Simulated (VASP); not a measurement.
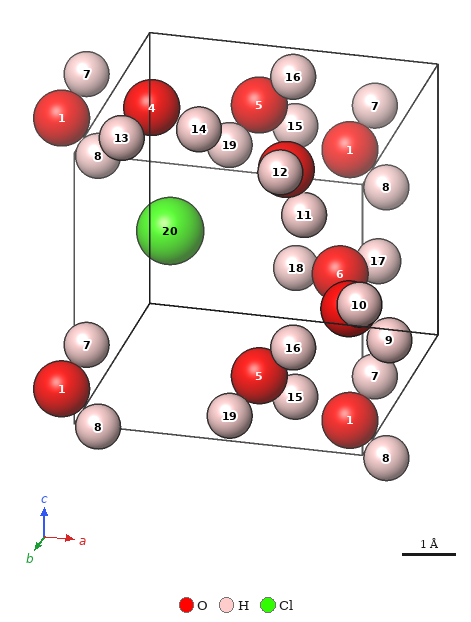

Fig. 1: The structure as given in the input (spheres-only view of the cell of the calculation, seen at an oblique angle; atoms are numbered from 1 in the order of the input).

Molecular dynamics, with input and output: H13ClO6 (part 1 of 5)

The run: molecular dynamics of H13ClO6 (disordered cell, 20 atoms in the cell). Method and program: Kohn-Sham DFT of a periodic cell, PBEsol, VASP PAW PBE potentials, recommended, no spin polarisation (VASP 6.6.1).

It belongs to a series of runs on one base structure; here: dynamics from the start.

**INCAR**
```
SYSTEM = H13ClO6
  PREC = Accurate
  ENCUT = 520
  EDIFF = 1E-5
  ISMEAR = -1
  SIGMA = 0.05
  LREAL = Auto
  LASPH = .TRUE.
  NELM = 100
  ALGO = Normal
  ISIF = 2
  LWAVE = .FALSE.
  LCHARG = .FALSE.
  GGA = PS
  NBANDS = 44
  IBRION = 0
  NSW = 40
  POTIM = 0.5
  TEBEG = 400.0
  TEEND = 400.0
  ISYM = 0
  NELMIN = 4
  RANDOM_SEED = 131471 0 0
  MDALGO = 3
  LANGEVIN_GAMMA = 20 20 20
```

**KPOINTS**
```
regular mesh
0
G
  1 1 1
  0 0 0
```

**POSCAR**
```
H13ClO6
1.0
    5.6959650000      0.0000000000      0.0000000000
    0.0000000000      5.6959650000      0.0000000000
    0.0000000000      0.0000000000      5.6959650000
O H Cl
6 13 1
Direct
   -0.0948352300      0.8049324000      1.0314905900
    0.7478086400      0.2185150500      0.1643339400
    0.5360926200      0.2382521900      0.6630392100
    0.0871348700      0.3070751800      0.8699203300
    0.5279127100      0.5641799300      0.0451871100
    0.8149660700      0.5897945600      0.4666026100
   -0.0223955700      0.7509765000      1.1783350600
    0.0335445400      0.8124139700      0.9102659300
    0.9013053800      0.2671031300      0.0875782400
    0.7418983700      0.0550389800      0.1060948100
    0.6230843700      0.3345473800      0.5476409400
    0.4784249400      0.0968411100      0.5826387300
   -0.0227873600      0.2838116700      0.7346357600
    0.2441908100      0.2802153400      0.7958252700
    0.6787429900      0.6635404400      0.0292939200
    0.5991767100      0.3880558000      0.0791796500
    0.9605065400      0.6401910000      0.5523844000
    0.6910647100      0.7006233500      0.5228494800
    0.4319222500      0.5907385300      0.8980161400
    0.2766667500      0.7849576000      0.6488856900
```

Run on 1 thread of Intel Xeon (Granite Rapids), 64 GiB of memory available, shared host.

Launched with:
```bash
cat potpaw_PBE.64/O/POTCAR potpaw_PBE.64/H/POTCAR potpaw_PBE.64/Cl/POTCAR > POTCAR
mpirun -np 1 vasp_gam > vasp.out
```

**OSZICAR**
```
N       E                     dE             d eps       ncg     rms          rms(c)
DAV:   1     0.465903638162E+03    0.46590E+03   -0.30851E+04    88   0.118E+03
DAV:   2    -0.591491968989E+02   -0.52505E+03   -0.50637E+03   108   0.300E+02
DAV:   3    -0.102185016272E+03   -0.43036E+02   -0.42802E+02   112   0.923E+01
DAV:   4    -0.102739037175E+03   -0.55402E+00   -0.55295E+00   120   0.114E+01
DAV:   5    -0.102745582249E+03   -0.65451E-02   -0.65430E-02   104   0.121E+00    0.170E+01
DAV:   6    -0.954885168914E+02    0.72571E+01   -0.20591E+01   104   0.222E+01    0.671E+00
DAV:   7    -0.953573211216E+02    0.13120E+00   -0.10290E+00   112   0.458E+00    0.422E+00
DAV:   8    -0.953036783882E+02    0.53643E-01   -0.24415E-01   120   0.283E+00    0.688E-01
DAV:   9    -0.952997769807E+02    0.39014E-02   -0.32324E-02   112   0.106E+00    0.279E-01
DAV:  10    -0.953047793457E+02   -0.50024E-02   -0.63738E-03    96   0.369E-01    0.125E-01
DAV:  11    -0.953058457427E+02   -0.10664E-02   -0.29426E-04   112   0.102E-01    0.784E-02
DAV:  12    -0.953066536665E+02   -0.80792E-03   -0.59931E-04    96   0.132E-01    0.173E-02
DAV:  13    -0.953066674153E+02   -0.13749E-04   -0.29302E-05   120   0.370E-02    0.796E-03
DAV:  14    -0.953066708252E+02   -0.34099E-05   -0.10457E-05    72   0.185E-02
      1 T=   405. E= -.94260888E+02 F= -.95306671E+02 E0= -.95306671E+02  EK= 0.10458E+01 SP= 0.00E+00 SK= 0.00E+00
       N       E                     dE             d eps       ncg     rms          rms(c)
DAV:   1    -0.952800521589E+02    0.26615E-01   -0.14317E+00    88   0.632E+00    0.333E-01
DAV:   2    -0.952837109339E+02   -0.36588E-02   -0.43749E-02   112   0.105E+00    0.243E-01
DAV:   3    -0.952833782076E+02    0.33273E-03   -0.77700E-04   112   0.181E-01    0.150E-01
DAV:   4    -0.952833430956E+02    0.35112E-04   -0.10413E-03   112   0.181E-01    0.399E-02
DAV:   5    -0.952833299317E+02    0.13164E-04   -0.17661E-04   120   0.945E-02    0.168E-02
DAV:   6    -0.952833334269E+02   -0.34952E-05   -0.44681E-05    96   0.325E-02
      2 T=   403. E= -.94241672E+02 F= -.95283333E+02 E0= -.95283333E+02  EK= 0.10417E+01 SP= 0.00E+00 SK= 0.00E+00
       N       E                     dE             d eps       ncg     rms          rms(c)
DAV:   1    -0.952227143963E+02    0.60616E-01   -0.25483E-02    88   0.194E+00    0.108E-01
DAV:   2    -0.952240187708E+02   -0.13044E-02   -0.14587E-02   104   0.623E-01    0.612E-02
DAV:   3    -0.952239892496E+02    0.29521E-04   -0.13239E-04   112   0.754E-02    0.428E-02
DAV:   4    -0.952239764711E+02    0.12778E-04   -0.13563E-04   120   0.724E-02    0.164E-02
DAV:   5    -0.952239769266E+02   -0.45546E-06   -0.16275E-05    64   0.206E-02
      3 T=   388. E= -.94221604E+02 F= -.95223977E+02 E0= -.95223977E+02  EK= 0.10024E+01 SP= 0.00E+00 SK= 0.00E+00
       N       E                     dE             d eps       ncg     rms          rms(c)
DAV:   1    -0.951435898816E+02    0.80387E-01   -0.30562E-02    88   0.192E+00    0.935E-02
DAV:   2    -0.951448126555E+02   -0.12228E-02   -0.13400E-02   112   0.586E-01    0.725E-02
DAV:   3    -0.951447583028E+02    0.54353E-04   -0.10945E-04   112   0.787E-02    0.506E-02
DAV:   4    -0.951447405073E+02    0.17796E-04   -0.20534E-04   120   0.881E-02    0.186E-02
DAV:   5    -0.951447411646E+02   -0.65726E-06   -0.23643E-05    72   0.267E-02
      4 T=   373. E= -.94180455E+02 F= -.95144741E+02 E0= -.95144741E+02  EK= 0.96429E+00 SP= 0.00E+00 SK= 0.00E+00
       N       E                     dE             d eps       ncg     rms          rms(c)
DAV:   1    -0.950630581788E+02    0.81682E-01   -0.34379E-02    88   0.182E+00    0.107E-01
DAV:   2    -0.950641342777E+02   -0.10761E-02   -0.11888E-02   104   0.554E-01    0.692E-02
DAV:   3    -0.950640909035E+02    0.43374E-04   -0.10460E-04   120   0.711E-02    0.474E-02
DAV:   4    -0.950640742083E+02    0.16695E-04   -0.15753E-04   120   0.753E-02    0.174E-02
DAV:   5    -0.950640733106E+02    0.89774E-06   -0.17116E-05    64   0.233E-02
      5 T=   344. E= -.94173527E+02 F= -.95064073E+02 E0= -.95064073E+02  EK= 0.89055E+00 SP= 0.00E+00 SK= 0.00E+00
       N       E                     dE             d eps       ncg     rms          rms(c)
DAV:   1    -0.950177165140E+02    0.46358E-01   -0.52841E-02    96   0.176E+00    0.111E-01
DAV:   2    -0.950185355924E+02   -0.81908E-03   -0.10156E-02   104   0.527E-01    0.648E-02
DAV:   3    -0.950185027747E+02    0.32818E-04   -0.15617E-04   112   0.761E-02    0.444E-02
DAV:   4    -0.950184907595E+02    0.12015E-04   -0.15708E-04   112   0.744E-02    0.172E-02
DAV:   5    -0.950184891720E+02    0.15874E-05   -0.16517E-05    64   0.256E-02
      6 T=   325. E= -.94178707E+02 F= -.95018489E+02 E0= -.95018489E+02  EK= 0.83978E+00 SP= 0.00E+00 SK= 0.00E+00
       N       E                     dE             d eps       ncg     rms          rms(c)
DAV:   1    -0.950218533891E+02   -0.33626E-02   -0.44442E-02    96   0.172E+00    0.105E-01
DAV:   2    -0.950226381304E+02   -0.78474E-03   -0.94302E-03    96   0.494E-01    0.608E-02
DAV:   3    -0.950226148340E+02    0.23296E-04   -0.13984E-04   120   0.706E-02    0.415E-02
DAV:   4    -0.950226044498E+02    0.10384E-04   -0.91255E-05   104   0.622E-02    0.171E-02
DAV:   5    -0.950226041116E+02    0.33819E-06   -0.13079E-05    64   0.215E-02
      7 T=   327. E= -.94176526E+02 F= -.95022604E+02 E0= -.95022604E+02  EK= 0.84608E+00 SP= 0.00E+00 SK= 0.00E+00
       N       E                     dE             d eps       ncg     rms          rms(c)
DAV:   1    -0.950539856794E+02   -0.31381E-01   -0.42473E-02    88   0.179E+00    0.923E-02
DAV:   2    -0.950550446777E+02   -0.10590E-02   -0.11386E-02   108   0.521E-01    0.641E-02
DAV:   3    -0.950550203730E+02    0.24305E-04   -0.77420E-05   112   0.602E-02    0.443E-02
DAV:   4    -0.950550127161E+02    0.76569E-05   -0.75900E-05   108   0.559E-02
      8 T=   336. E= -.94185506E+02 F= -.95055013E+02 E0= -.95055013E+02  EK= 0.86951E+00 SP= 0.00E+00 SK= 0.00E+00
       N       E                     dE             d eps       ncg     rms          rms(c)
DAV:   1    -0.950886458932E+02   -0.33626E-01   -0.26099E-02   100   0.177E+00    0.853E-02
DAV:   2    -0.950895645887E+02   -0.91870E-03   -0.10052E-02    92   0.504E-01    0.536E-02
DAV:   3    -0.950895499811E+02    0.14608E-04   -0.95646E-05   120   0.557E-02    0.388E-02
DAV:   4    -0.950895411656E+02    0.88154E-05   -0.76712E-05   100   0.534E-02
      9 T=   355. E= -.94170853E+02 F= -.95089541E+02 E0= -.95089541E+02  EK= 0.91869E+00 SP= 0.00E+00 SK= 0.00E+00
       N       E                     dE             d eps       ncg     rms          rms(c)
DAV:   1    -0.951059463653E+02   -0.16396E-01   -0.31060E-02    88   0.199E+00    0.924E-02
DAV:   2    -0.951072646556E+02   -0.13183E-02   -0.13947E-02   112   0.596E-01    0.684E-02
DAV:   3    -0.951072368029E+02    0.27853E-04   -0.10648E-04   112   0.643E-02    0.499E-02
DAV:   4    -0.951072205586E+02    0.16244E-04   -0.11465E-04   120   0.687E-02    0.182E-02
DAV:   5    -0.951072205509E+02    0.77844E-08   -0.16846E-05    64   0.231E-02
     10 T=   366. E= -.94160501E+02 F= -.95107221E+02 E0= -.95107221E+02  EK= 0.94672E+00 SP= 0.00E+00 SK= 0.00E+00
       N       E                     dE             d eps       ncg     rms          rms(c)
DAV:   1    -0.950814357002E+02    0.25785E-01   -0.22460E-02    96   0.194E+00    0.841E-02
DAV:   2    -0.950827531701E+02   -0.13175E-02   -0.13925E-02    92   0.590E-01    0.644E-02
DAV:   3    -0.950827311779E+02    0.21992E-04   -0.97255E-05   120   0.633E-02    0.442E-02
DAV:   4    -0.950827220515E+02    0.91264E-05   -0.38931E-05   104   0.395E-02
     11 T=   362. E= -.94147854E+02 F= -.95082722E+02 E0= -.95082722E+02  EK= 0.93487E+00 SP= 0.00E+00 SK= 0.00E+00
       N       E                     dE             d eps       ncg     rms          rms(c)
DAV:   1    -0.950153931611E+02    0.67338E-01   -0.30802E-02    88   0.199E+00    0.991E-02
DAV:   2    -0.950167727339E+02   -0.13796E-02   -0.14842E-02   112   0.609E-01    0.709E-02
DAV:   3    -0.950167488247E+02    0.23909E-04   -0.14394E-04   120   0.695E-02    0.490E-02
DAV:   4    -0.950167350445E+02    0.13780E-04   -0.36228E-05    96   0.423E-02    0.240E-02
DAV:   5    -0.950167328432E+02    0.22013E-05   -0.15139E-05    72   0.259E-02
     12 T=   340. E= -.94136863E+02 F= -.95016733E+02 E0= -.95016733E+02  EK= 0.87987E+00 SP= 0.00E+00 SK= 0.00E+00
       N       E                     dE             d eps       ncg     rms          rms(c)
DAV:   1    -0.949401770087E+02    0.76558E-01   -0.44428E-02    96   0.192E+00    0.100E-01
DAV:   2    -0.949414212557E+02   -0.12442E-02   -0.12897E-02   112   0.568E-01    0.596E-02
DAV:   3    -0.949414029398E+02    0.18316E-04   -0.80971E-05   112   0.584E-02    0.398E-02
DAV:   4    -0.949413972804E+02    0.56594E-05   -0.33751E-05   112   0.343E-02
     13 T=   316. E= -.94124229E+02 F= -.94941397E+02 E0= -.94941397E+02  EK= 0.81717E+00 SP= 0.00E+00 SK= 0.00E+00
       N       E                     dE             d eps       ncg     rms          rms(c)
DAV:   1    -0.948720429085E+02    0.69360E-01   -0.23985E-02    88   0.166E+00    0.766E-02
DAV:   2    -0.948728548933E+02   -0.81198E-03   -0.86853E-03    88   0.469E-01    0.551E-02
DAV:   3    -0.948728387649E+02    0.16128E-04   -0.80406E-05   120   0.544E-02    0.370E-02
DAV:   4    -0.948728315991E+02    0.71658E-05   -0.16144E-05    80   0.268E-02
     14 T=   317. E= -.94053378E+02 F= -.94872832E+02 E0= -.94872832E+02  EK= 0.81945E+00 SP= 0.00E+00 SK= 0.00E+00
       N       E                     dE             d eps       ncg     rms          rms(c)
DAV:   1    -0.948300521993E+02    0.42787E-01   -0.40999E-02    88   0.168E+00    0.969E-02
DAV:   2    -0.948308883923E+02   -0.83619E-03   -0.93390E-03    96   0.498E-01    0.545E-02
DAV:   3    -0.948308715872E+02    0.16805E-04   -0.98733E-05   120   0.563E-02    0.377E-02
DAV:   4    -0.948308624251E+02    0.91622E-05   -0.60784E-05   104   0.466E-02
     15 T=   322. E= -.93998658E+02 F= -.94830862E+02 E0= -.94830862E+02  EK= 0.83220E+00 SP= 0.00E+00 SK= 0.00E+00
       N       E                     dE             d eps       ncg     rms          rms(c)
DAV:   1    -0.948342327300E+02   -0.33611E-02   -0.45843E-02   100   0.177E+00    0.104E-01
DAV:   2    -0.948350632714E+02   -0.83054E-03   -0.96208E-03    88   0.494E-01    0.789E-02
DAV:   3    -0.948350072940E+02    0.55977E-04   -0.16541E-04   120   0.832E-02    0.512E-02
DAV:   4    -0.948349871451E+02    0.20149E-04   -0.83670E-05   112   0.567E-02    0.235E-02
DAV:   5    -0.948349839354E+02    0.32097E-05   -0.17881E-05    96   0.294E-02
     16 T=   326. E= -.93991872E+02 F= -.94834984E+02 E0= -.94834984E+02  EK= 0.84311E+00 SP= 0.00E+00 SK= 0.00E+00
       N       E                     dE             d eps       ncg     rms          rms(c)
DAV:   1    -0.948757638112E+02   -0.40777E-01   -0.25902E-02    88   0.169E+00    0.812E-02
DAV:   2    -0.948767844665E+02   -0.10207E-02   -0.10950E-02   112   0.525E-01    0.645E-02
DAV:   3    -0.948767522173E+02    0.32249E-04   -0.10283E-04   112   0.687E-02    0.443E-02
DAV:   4    -0.948767390722E+02    0.13145E-04   -0.74767E-05   112   0.540E-02    0.189E-02
DAV:   5    -0.948767386158E+02    0.45643E-06   -0.10416E-05    64   0.194E-02
     17 T=   338. E= -.94003618E+02 F= -.94876739E+02 E0= -.94876739E+02  EK= 0.87312E+00 SP= 0.00E+00 SK= 0.00E+00
       N       E                     dE             d eps       ncg     rms          rms(c)
DAV:   1    -0.949219199282E+02   -0.45181E-01   -0.20311E-02    88   0.175E+00    0.895E-02
DAV:   2    -0.949228475700E+02   -0.92764E-03   -0.10360E-02   104   0.523E-01    0.632E-02
DAV:   3    -0.949228158032E+02    0.31767E-04   -0.98946E-05   120   0.624E-02    0.440E-02
DAV:   4    -0.949228009100E+02    0.14893E-04   -0.10855E-04   104   0.591E-02    0.163E-02
DAV:   5    -0.949227992402E+02    0.16698E-05   -0.85456E-06    64   0.200E-02
     18 T=   347. E= -.94026701E+02 F= -.94922799E+02 E0= -.94922799E+02  EK= 0.89610E+00 SP= 0.00E+00 SK= 0.00E+00
       N       E                     dE             d eps       ncg     rms          rms(c)
DAV:   1    -0.949610268896E+02   -0.38226E-01   -0.26706E-02    88   0.194E+00    0.905E-02
DAV:   2    -0.949624166275E+02   -0.13897E-02   -0.14913E-02   104   0.592E-01    0.771E-02
DAV:   3    -0.949623539779E+02    0.62650E-04   -0.11762E-04   120   0.798E-02    0.541E-02
DAV:   4    -0.949623261137E+02    0.27864E-04   -0.16902E-04   112   0.819E-02    0.208E-02
DAV:   5    -0.949623265374E+02   -0.42369E-06   -0.22366E-05    72   0.252E-02
     19 T=   346. E= -.94066764E+02 F= -.94962327E+02 E0= -.94962327E+02  EK= 0.89556E+00 SP= 0.00E+00 SK= 0.00E+00
       N       E                     dE             d eps       ncg     rms          rms(c)
DAV:   1    -0.949679541042E+02   -0.56280E-02   -0.26793E-02    88   0.195E+00    0.788E-02
DAV:   2    -0.949692505625E+02   -0.12965E-02   -0.13489E-02   104   0.567E-01    0.660E-02
DAV:   3    -0.949692077595E+02    0.42803E-04   -0.73607E-05   120   0.633E-02    0.468E-02
DAV:   4    -0.949691874962E+02    0.20263E-04   -0.13864E-04   112   0.741E-02    0.163E-02
DAV:   5    -0.949691874041E+02    0.92192E-07   -0.15100E-05    72   0.243E-02
     20 T=   339. E= -.94091994E+02 F= -.94969187E+02 E0= -.94969187E+02  EK= 0.87719E+00 SP= 0.00E+00 SK= 0.00E+00
       N       E                     dE             d eps       ncg     rms          rms(c)
DAV:   1    -0.949469485808E+02    0.22239E-01   -0.20201E-02    88   0.191E+00    0.741E-02
DAV:   2    -0.949481031628E+02   -0.11546E-02   -0.11986E-02   104   0.548E-01    0.657E-02
DAV:   3    -0.949480717068E+02    0.31456E-04   -0.82458E-05   108   0.594E-02    0.468E-02
DAV:   4    -0.949480548047E+02    0.16902E-04   -0.69870E-05   120   0.518E-02    0.200E-02
DAV:   5    -0.949480534791E+02    0.13257E-05   -0.82157E-06    56   0.172E-02
     21 T=   330. E= -.94094123E+02 F= -.94948053E+02 E0= -.94948053E+02  EK= 0.85393E+00 SP= 0.00E+00 SK= 0.00E+00
       N       E                     dE             d eps       ncg     rms          rms(c)
DAV:   1    -0.949031796328E+02    0.44875E-01   -0.28500E-02    88   0.190E+00    0.898E-02
DAV:   2    -0.949043333966E+02   -0.11538E-02   -0.12480E-02   104   0.547E-01    0.605E-02
DAV:   3    -0.949042987976E+02    0.34599E-04   -0.92192E-05   120   0.621E-02    0.419E-02
DAV:   4    -0.949042804236E+02    0.18374E-04   -0.92062E-05   112   0.577E-02    0.164E-02
DAV:   5    -0.949042797703E+02    0.65330E-06   -0.11752E-05    56   0.196E-02
     22 T=   312. E= -.94096738E+02 F= -.94904280E+02 E0= -.94904280E+02  EK= 0.80754E+00 SP= 0.00E+00 SK= 0.00E+00
       N       E                     dE             d eps       ncg     rms          rms(c)
DAV:   1    -0.948455730213E+02    0.58707E-01   -0.30324E-02    88   0.183E+00    0.868E-02
DAV:   2    -0.948467062113E+02   -0.11332E-02   -0.12052E-02   104   0.545E-01    0.608E-02
DAV:   3    -0.948466763080E+02    0.29903E-04   -0.78402E-05   108   0.613E-02    0.422E-02
DAV:   4    -0.948466658067E+02    0.10501E-04   -0.95955E-05   120   0.585E-02    0.158E-02
DAV:   5    -0.948466655223E+02    0.28438E-06   -0.74517E-06    56   0.194E-02
     23 T=   297. E= -.94077886E+02 F= -.94846666E+02 E0= -.94846666E+02  EK= 0.76878E+00 SP= 0.00E+00 SK= 0.00E+00
       N       E                     dE             d eps       ncg     rms          rms(c)
DAV:   1    -0.948034833379E+02    0.43182E-01   -0.45952E-02    88   0.188E+00    0.859E-02
DAV:   2    -0.948045712406E+02   -0.10879E-02   -0.11548E-02   112   0.523E-01    0.735E-02
DAV:   3    -0.948045238143E+02    0.47426E-04   -0.86856E-05   112   0.646E-02    0.525E-02
DAV:   4    -0.948044952008E+02    0.28614E-04   -0.14126E-04   112   0.749E-02    0.182E-02
DAV:   5    -0.948044946449E+02    0.55592E-06   -0.19511E-05    80   0.261E-02
     24 T=   278. E= -.94086797E+02 F= -.94804495E+02 E0= -.94804495E+02  EK= 0.71770E+00 SP= 0.00E+00 SK= 0.00E+00
       N       E                     dE             d eps       ncg     rms          rms(c)
DAV:   1    -0.947925721232E+02    0.11923E-01   -0.52005E-02    88   0.187E+00    0.984E-02
DAV:   2    -0.947935770837E+02   -0.10050E-02   -0.10732E-02   112   0.515E-01    0.711E-02
DAV:   3    -0.947935305664E+02    0.46517E-04   -0.10671E-04   120   0.746E-02    0.462E-02
DAV:   4    -0.947935172893E+02    0.13277E-04   -0.86383E-05   120   0.584E-02    0.179E-02
DAV:   5    -0.947935176352E+02   -0.34593E-06   -0.96661E-06    64   0.220E-02
```

Cost: the PBEsol dynamics run behind this (20 atoms in its input) took 3.5 min (wall time) on one MPI rank of Intel Xeon 6975P-C (Granite Rapids). The machine was shared, so the time is rough.
